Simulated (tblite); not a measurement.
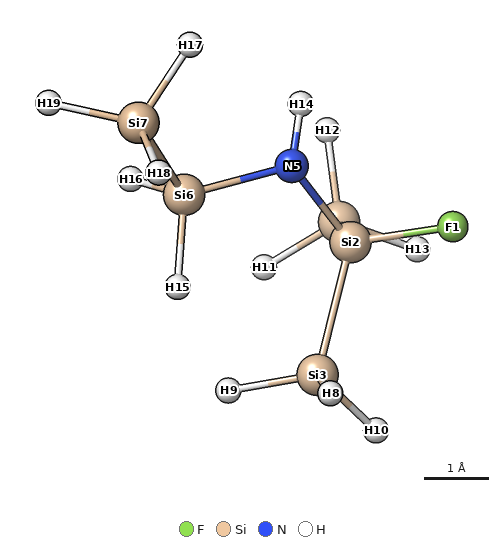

The starting structure (ball-and-stick view, seen at a tilt; atoms are numbered from 1 in the order of the input). Bond lengths as drawn: F–Si 1.69 Å, H–N 1.03 Å, H–Si 1.46 to 1.49 Å, N–Si 1.78 Å and Si–Si 2.22 to 2.25 Å.

Geometry relaxation of Si₅NH₁₂F (part 1 of 4)

- system: Si₅NH₁₂F, SMILES F[Si]([SiH3])([SiH3])N[SiH2][SiH3]
- method: GFN2-xTB geometry optimisation, gas phase (tblite 0.8.0)

It belongs to a series of runs on one base structure; here: SiH2 inserted into a N-Si bond.

### What the program printed
```
step      E/eV     max force
  0    -611.52066    2.257
  1    -611.66487    0.730
  2    -611.72878    0.479
  3    -611.76961    0.822
  4    -611.89855    1.233
  5    -611.98791    0.911
  6    -612.03753    0.451
  7    -612.05862    0.298
  8    -612.08140    0.395
  9    -612.10063    0.401
 10    -612.12164    0.349
 11    -612.13927    0.344
 12    -612.15311    0.320
 13    -612.16437    0.308
 14    -612.17465    0.278
 15    -612.18217    0.195
 16    -612.18740    0.176
 17    -612.19245    0.161
 18    -612.19832    0.180
 19    -612.20519    0.195
 20    -612.21249    0.228
 21    -612.21959    0.241
 22    -612.22600    0.180
 23    -612.23199    0.212
 24    -612.23794    0.202
 25    -612.24415    0.233
 26    -612.24998    0.257
 27    -612.25505    0.181
 28    -612.25926    0.153
 29    -612.26300    0.106
 30    -612.26518    0.125
 31    -612.26688    0.088
 32    -612.26834    0.099
 33    -612.27015    0.099
 34    -612.27239    0.137
 35    -612.27472    0.131
 36    -612.27654    0.087
 37    -612.27769    0.071
 38    -612.27845    0.056
 39    -612.27897    0.050
 40    -612.27943    0.053
 41    -612.28004    0.068
 42    -612.28082    0.068
 43    -612.28161    0.085
 44    -612.28220    0.057
 45    -612.28258    0.047
 46    -612.28285    0.045
 47    -612.28311    0.041
 48    -612.28339    0.059
 49    -612.28373    0.052
 50    -612.28422    0.073
 51    -612.28482    0.101
 52    -612.28539    0.090
 53    -612.28582    0.051
 54    -612.28620    0.057
 55    -612.28666    0.055
 56    -612.28727    0.089
 57    -612.28795    0.089
 58    -612.28854    0.054
 59    -612.28901    0.058
 60    -612.28944    0.054
 61    -612.28991    0.052
 62    -612.29049    0.047
 63    -612.29101    0.048
 64    -612.29134    0.031
 65    -612.29150    0.024
 66    -612.29162    0.024
 67    -612.29178    0.034
 68    -612.29201    0.033
 69    -612.29224    0.036
 70    -612.29236    0.020
 71    -612.29241    0.017
 72    -612.29245    0.018
 73    -612.29254    0.024
 74    -612.29267    0.035
 75    -612.29281    0.030
 76    -612.29288    0.015
 77    -612.29291    0.016
 78    -612.29295    0.016
 79    -612.29303    0.025
 80    -612.29318    0.039
 81    -612.29341    0.046
 82    -612.29366    0.036
 83    -612.29384    0.027
 84    -612.29399    0.029
 85    -612.29418    0.037
 86    -612.29455    0.054
 87    -612.29516    0.062
 88    -612.29577    0.057
 89    -612.29614    0.037
 90    -612.29632    0.026
 91    -612.29643    0.028
 92    -612.29659    0.036
 93    -612.29684    0.039
 94    -612.29711    0.027
 95    -612.29730    0.041
 96    -612.29740    0.021
 97    -612.29745    0.016
 98    -612.29749    0.023
 99    -612.29758    0.028
100    -612.29768    0.032
101    -612.29778    0.023
102    -612.29786    0.017
103    -612.29790    0.009
```

### Trajectory as extended XYZ (Å, eV, eV/Å), 42 of the 104 frames kept, from step=0 to step=103
```
19
Properties=species:S:1:pos:R:3:forces:R:3 step=0 energy=-611.52066
F    -1.9964    0.0335    2.2072    0.6140  -0.1390  -0.8740
Si   -1.3128   -0.0975    0.6697    0.6910  -0.3340   2.1230
Si   -1.6460    1.8319   -0.3793   -0.2980   1.4950  -0.0810
Si   -2.3586   -1.7531   -0.3996   -0.4690  -1.0950   0.1940
N     0.4096   -0.4583    0.9391   -0.5000  -0.0540  -0.9400
Si    1.4477   -0.0044   -0.4276   -0.3200  -0.0120   0.3190
Si    3.5244    0.2495    0.3953    0.0700  -0.2460   0.5960
H    -1.0529    2.9835    0.3494   -0.1990  -0.1370  -0.3580
H    -1.0609    1.7470   -1.7314   -0.3780   0.1940   0.0850
H    -3.1252    2.0347   -0.4402    0.4520   0.0840  -0.1590
H    -2.1913   -1.5273   -1.8275   -0.1490  -0.1260  -0.2300
H    -1.6897   -3.0171   -0.0252   -0.2490  -0.0610  -0.2370
H    -3.7756   -1.8257    0.0126    0.2160  -0.1160  -0.2810
H     0.6088   -1.3865    1.3363   -0.0980   0.7860  -0.1920
H     0.9996    1.2899   -1.0026    0.0250  -0.3880   0.1920
H     1.4185   -0.9674   -1.5283   -0.2790  -0.1620  -0.1460
H     3.6105   -0.6330    1.5765    0.3460   0.1160  -0.1290
H     3.6541    1.6193    0.8702    0.3380   0.1290   0.0190
H     4.5265   -0.1097   -0.6020    0.1860   0.0660   0.0990
19
Properties=species:S:1:pos:R:3:forces:R:3 step=3 energy=-611.76961
F    -1.9677    0.0263    2.1906    0.0750  -0.0370   0.6190
Si   -1.3000   -0.1023    0.7297   -0.3760   0.1450  -0.7170
Si   -1.6561    1.8777   -0.3733    0.0890  -0.2800   0.1650
Si   -2.3686   -1.7902   -0.3883    0.1710   0.1350   0.0320
N     0.3893   -0.4596    0.8894   -0.0610   0.0860  -0.2310
Si    1.4413   -0.0092   -0.4211    0.2950  -0.1360  -0.2460
Si    3.5271    0.2406    0.4209    0.0190   0.0660   0.0090
H    -1.0598    2.9918    0.3329    0.0480   0.4140  -0.0340
H    -1.0875    1.7623   -1.7254   -0.2930   0.2020   0.0540
H    -3.1054    2.0443   -0.4517   -0.0640   0.1890  -0.1290
H    -2.2032   -1.5384   -1.8323   -0.1580  -0.1730   0.1430
H    -1.7029   -3.0349   -0.0392   -0.0870  -0.4220  -0.1200
H    -3.7724   -1.8363   -0.0040   -0.1400  -0.1690  -0.1440
H     0.6069   -1.3442    1.3290    0.0810   0.1800   0.0770
H     0.9994    1.2673   -0.9902   -0.0590  -0.0990   0.0830
H     1.3993   -0.9751   -1.5333   -0.2030  -0.0550  -0.0040
H     3.6368   -0.6319    1.5780    0.3440  -0.1100   0.2150
H     3.6780    1.6249    0.8714    0.2760  -0.0180   0.0140
H     4.5357   -0.1039   -0.5904    0.0430   0.0830   0.2160
19
Properties=species:S:1:pos:R:3:forces:R:3 step=5 energy=-611.98791
F    -1.9026    0.0073    2.2496    0.1790  -0.0480   0.3090
Si   -1.3367   -0.0888    0.7328   -0.6440   0.0500  -0.6430
Si   -1.6602    1.9171   -0.3371    0.1720  -0.3630   0.1100
Si   -2.3620   -1.8365   -0.3640   -0.0010   0.1720  -0.1520
N     0.3440   -0.4514    0.7701    0.0540  -0.0530   0.5240
Si    1.4755   -0.0389   -0.4469    0.4400  -0.1480  -0.3350
Si    3.5364    0.2347    0.4682    0.2200   0.1300  -0.1000
H    -1.0648    3.0690    0.2984    0.0920   0.4010   0.0880
H    -1.1773    1.8196   -1.7083    0.0360   0.0870  -0.1600
H    -3.0826    2.0904   -0.4909   -0.5290   0.2300   0.0230
H    -2.2476   -1.5841   -1.8191   -0.0330  -0.1330   0.2130
H    -1.7399   -3.1290   -0.0823   -0.0830  -0.1830  -0.0450
H    -3.7874   -1.8810   -0.0549   -0.1080  -0.1660  -0.0160
H     0.6149   -1.2411    1.3279    0.0200  -0.0940   0.2530
H     0.9896    1.2155   -0.9576   -0.1220   0.4660  -0.2420
H     1.3357   -0.9980   -1.5442    0.0350  -0.1600  -0.1600
H     3.7348   -0.6457    1.6126    0.1660  -0.0320   0.1740
H     3.7615    1.6315    0.8760    0.0660  -0.1620   0.0480
H     4.5587   -0.0814   -0.5377    0.0430   0.0090   0.1120
19
Properties=species:S:1:pos:R:3:forces:R:3 step=8 energy=-612.08140
F    -1.8513   -0.0069    2.2804    0.2000  -0.0680  -0.2150
Si   -1.3814   -0.0901    0.7088    0.2840  -0.1100   0.1450
Si   -1.6620    1.9290   -0.3196   -0.2350   0.2920  -0.1260
Si   -2.3687   -1.8576   -0.3633   -0.1700  -0.2020   0.0360
N     0.3282   -0.4454    0.7505    0.0420   0.0870   0.0610
Si    1.5012   -0.0564   -0.4717   -0.2830   0.1280   0.1010
Si    3.5597    0.2354    0.4871   -0.0300  -0.1370  -0.0050
H    -1.0644    3.1270    0.2863   -0.0870  -0.0510  -0.0570
H    -1.2112    1.8518   -1.7132    0.0490   0.0470   0.0040
H    -3.1078    2.1312   -0.5009   -0.0170   0.1430   0.1440
H    -2.2677   -1.6151   -1.8022    0.0310  -0.0510  -0.1180
H    -1.7672   -3.1775   -0.1058   -0.1120   0.0400  -0.0220
H    -3.8015   -1.9170   -0.0779   -0.0800  -0.1460   0.0240
H     0.6152   -1.2019    1.3518   -0.1050   0.0400   0.1390
H     0.9816    1.2259   -0.9648    0.1250  -0.0070  -0.1150
H     1.3146   -1.0239   -1.5659    0.1230  -0.0370  -0.0520
H     3.7907   -0.6489    1.6376    0.0600   0.0900   0.0050
H     3.8028    1.6227    0.8851    0.0210  -0.0050   0.1030
H     4.5792   -0.0731   -0.5096    0.1850  -0.0540  -0.0520
19
Properties=species:S:1:pos:R:3:forces:R:3 step=10 energy=-612.12164
F    -1.8100   -0.0194    2.2765    0.0820  -0.0650  -0.1400
Si   -1.3864   -0.1012    0.6951    0.3290   0.1160   0.0210
Si   -1.6814    1.9497   -0.3238   -0.1710   0.1170  -0.0660
Si   -2.3880   -1.8774   -0.3656   -0.0590  -0.0420   0.0650
N     0.3307   -0.4349    0.7671    0.0370   0.0100  -0.1010
Si    1.4916   -0.0534   -0.4779   -0.1200   0.0640   0.1070
Si    3.5730    0.2268    0.4891   -0.1830  -0.1100  -0.0980
H    -1.0702    3.1516    0.2801   -0.1440  -0.1700  -0.0930
H    -1.2140    1.8685   -1.7200   -0.0410   0.0600   0.1190
H    -3.1346    2.1652   -0.4876    0.1250   0.1060   0.1280
H    -2.2711   -1.6338   -1.8011    0.0090  -0.0360  -0.1630
H    -1.7894   -3.1928   -0.1160   -0.0570  -0.0600   0.0170
H    -3.8171   -1.9479   -0.0822   -0.1340  -0.1180   0.0370
H     0.6053   -1.1913    1.3825   -0.0820   0.2060  -0.0290
H     0.9882    1.2445   -0.9872    0.1640  -0.2390  -0.0120
H     1.3229   -1.0408   -1.5833    0.1060   0.1720   0.1840
H     3.8177   -0.6412    1.6504    0.0290   0.0660  -0.0320
H     3.8182    1.6130    0.8996    0.0050  -0.0310   0.0640
H     4.6049   -0.0761   -0.5031    0.1040  -0.0430  -0.0060
19
Properties=species:S:1:pos:R:3:forces:R:3 step=13 energy=-612.16437
F    -1.7466   -0.0434    2.2675   -0.0350  -0.0290  -0.0300
Si   -1.3750   -0.0961    0.6750   -0.1780   0.0980  -0.2070
Si   -1.7158    1.9818   -0.3268    0.0710  -0.2270   0.0580
Si   -2.4128   -1.9042   -0.3618    0.0330   0.1340  -0.0620
N     0.3310   -0.4211    0.7572    0.0030   0.0370  -0.0560
Si    1.4862   -0.0521   -0.4797    0.3020  -0.0600   0.0150
Si    3.5751    0.2089    0.4870    0.0770   0.0490  -0.0490
H    -1.0931    3.1740    0.2593   -0.0580  -0.0330   0.0230
H    -1.2361    1.9029   -1.7132   -0.0420   0.0350   0.0060
H    -3.1532    2.2231   -0.4644   -0.0860   0.0790   0.0900
H    -2.2818   -1.6669   -1.8104   -0.0320  -0.0490   0.0450
H    -1.8259   -3.2317   -0.1310   -0.0420   0.0060   0.0510
H    -3.8500   -2.0019   -0.0902    0.0150  -0.0410   0.0350
H     0.5895   -1.1414    1.4145    0.0580   0.0820   0.0270
H     1.0105    1.2337   -1.0102    0.0560  -0.0550  -0.0520
H     1.3343   -1.0422   -1.5813    0.0790   0.1240   0.1570
H     3.8641   -0.6276    1.6645   -0.0600   0.0190  -0.0830
H     3.8462    1.5939    0.9215   -0.0780  -0.1390  -0.0260
H     4.6435   -0.0805   -0.4853   -0.0820  -0.0290   0.0570
19
Properties=species:S:1:pos:R:3:forces:R:3 step=15 energy=-612.18217
F    -1.7292   -0.0544    2.2548   -0.0640  -0.0070  -0.0640
Si   -1.3737   -0.0864    0.6560   -0.1310  -0.1310  -0.0420
Si   -1.7267    1.9786   -0.3269   -0.0030  -0.0510   0.0270
Si   -2.4206   -1.9033   -0.3643   -0.0030  -0.0040  -0.0330
N     0.3331   -0.4132    0.7497   -0.0540   0.0560  -0.0530
Si    1.5022   -0.0526   -0.4739    0.1510   0.0340   0.0660
Si    3.5776    0.2039    0.4797    0.1790   0.0200   0.0760
H    -1.1087    3.1709    0.2533    0.0030   0.0290   0.0810
H    -1.2446    1.9162   -1.7084   -0.0380   0.0100  -0.0800
H    -3.1624    2.2486   -0.4449   -0.0620   0.0220   0.0700
H    -2.2861   -1.6808   -1.8148   -0.0480  -0.0400   0.0400
H    -1.8415   -3.2408   -0.1298   -0.0530   0.1130   0.0440
H    -3.8613   -2.0237   -0.0874    0.1140   0.0120   0.0100
H     0.5866   -1.1167    1.4261    0.0600   0.0670   0.0350
H     1.0270    1.2211   -1.0230    0.0300   0.0440  -0.0610
H     1.3493   -1.0288   -1.5642    0.0650  -0.0870  -0.0460
H     3.8713   -0.6198    1.6602   -0.0630  -0.0570  -0.0280
H     3.8462    1.5766    0.9280   -0.0550   0.0090  -0.0200
H     4.6516   -0.0864   -0.4777   -0.0290  -0.0400  -0.0230
19
Properties=species:S:1:pos:R:3:forces:R:3 step=18 energy=-612.19832
F    -1.7268   -0.0641    2.2346   -0.1070  -0.0120  -0.0260
Si   -1.3836   -0.0966    0.6345    0.1190  -0.0280   0.0620
Si   -1.7380    1.9726   -0.3268   -0.0520   0.1320  -0.0430
Si   -2.4279   -1.9024   -0.3711   -0.0060  -0.0650  -0.0010
N     0.3310   -0.4009    0.7419    0.0130  -0.0170  -0.0460
Si    1.5276   -0.0469   -0.4627   -0.1460   0.0220  -0.0680
Si    3.6002    0.2014    0.4813   -0.0200  -0.0240   0.0420
H    -1.1216    3.1681    0.2605    0.0000  -0.0480   0.0550
H    -1.2552    1.9270   -1.7141   -0.0910   0.0110   0.0060
H    -3.1776    2.2709   -0.4171    0.0520  -0.0360   0.0400
H    -2.2951   -1.6964   -1.8165   -0.0490  -0.0180  -0.0850
H    -1.8593   -3.2322   -0.1206    0.0330  -0.0220   0.0550
H    -3.8577   -2.0387   -0.0814   -0.0220   0.0410   0.0190
H     0.5903   -1.0871    1.4386   -0.0020   0.1520  -0.0520
H     1.0470    1.2174   -1.0428    0.0630  -0.0110  -0.0030
H     1.3747   -1.0286   -1.5546    0.0850  -0.0590   0.0100
H     3.8669   -0.6237    1.6557    0.0060  -0.1470   0.1030
H     3.8376    1.5679    0.9322    0.0330   0.1710   0.0250
H     4.6576   -0.0984   -0.4789    0.0920  -0.0430  -0.0910
19
Properties=species:S:1:pos:R:3:forces:R:3 step=20 energy=-612.21249
F    -1.7273   -0.0776    2.2162   -0.1170  -0.0200   0.0230
Si   -1.3900   -0.1090    0.6166    0.0790   0.2120  -0.0320
Si   -1.7546    1.9808   -0.3264    0.0140   0.0100  -0.0030
Si   -2.4360   -1.9119   -0.3769    0.0140  -0.0040  -0.0430
N     0.3256   -0.3882    0.7193    0.0810  -0.0280   0.0240
Si    1.5466   -0.0420   -0.4599   -0.0780  -0.0530  -0.1540
Si    3.6255    0.1966    0.4919   -0.1150   0.0070  -0.0270
H    -1.1351    3.1697    0.2707    0.0280  -0.0520   0.0510
H    -1.2832    1.9452   -1.7194   -0.0950   0.0170   0.0340
H    -3.1890    2.2962   -0.3875   -0.0020  -0.0490   0.0150
H    -2.3137   -1.7194   -1.8238   -0.0410  -0.0150  -0.1010
H    -1.8789   -3.2342   -0.1100    0.1190  -0.1630   0.0660
H    -3.8569   -2.0552   -0.0783   -0.1490   0.0610   0.0400
H     0.5953   -1.0327    1.4487   -0.0020   0.0860  -0.0060
H     1.0723    1.2102   -1.0624    0.0390   0.0530  -0.0250
H     1.4037   -1.0379   -1.5464    0.0930  -0.0190   0.0540
H     3.8724   -0.6424    1.6634    0.0280  -0.0930   0.0710
H     3.8396    1.5738    0.9392    0.0670   0.0490   0.0070
H     4.6741   -0.1127   -0.4826    0.0360   0.0000   0.0060
19
Properties=species:S:1:pos:R:3:forces:R:3 step=23 energy=-612.23199
F    -1.7418   -0.1006    2.1881   -0.0570   0.0010  -0.0560
Si   -1.3910   -0.1019    0.5871   -0.0500   0.0280  -0.0550
Si   -1.7784    1.9953   -0.3242    0.0110  -0.0200   0.0590
Si   -2.4471   -1.9293   -0.3896    0.0040  -0.0260   0.0110
N     0.3261   -0.3699    0.6861    0.0120   0.0660   0.0220
Si    1.5696   -0.0400   -0.4718    0.0810   0.0170  -0.0150
Si    3.6491    0.1890    0.5059   -0.0570  -0.0100  -0.0070
H    -1.1504    3.1660    0.2926    0.0820   0.0000   0.0480
H    -1.3387    1.9758   -1.7237   -0.0540   0.0260  -0.0180
H    -3.2073    2.3276   -0.3412   -0.0580  -0.0640  -0.0030
H    -2.3476   -1.7574   -1.8468   -0.0330  -0.0450   0.0190
H    -1.8936   -3.2561   -0.0867    0.0660   0.0060  -0.0020
H    -3.8728   -2.0712   -0.0693    0.0050   0.0910   0.0010
H     0.6035   -0.9407    1.4665    0.0320  -0.0360   0.1010
H     1.1153    1.2068   -1.0965    0.0040   0.0750  -0.0640
H     1.4587   -1.0570   -1.5299    0.0470  -0.0900  -0.0590
H     3.8843   -0.6773    1.6783   -0.0030   0.1010  -0.1230
H     3.8527    1.5821    0.9495    0.0710  -0.1870  -0.0300
H     4.6997   -0.1322   -0.4816   -0.1020   0.0680   0.1730
```

Time and hardware: the GFN2-xTB geometry optimisation behind this (19 atoms in its input) needed 1 s (wall time) on one thread of AMD EPYC 9R45, with a peak memory of 0.18 GiB. The host was shared, so the time is rough.
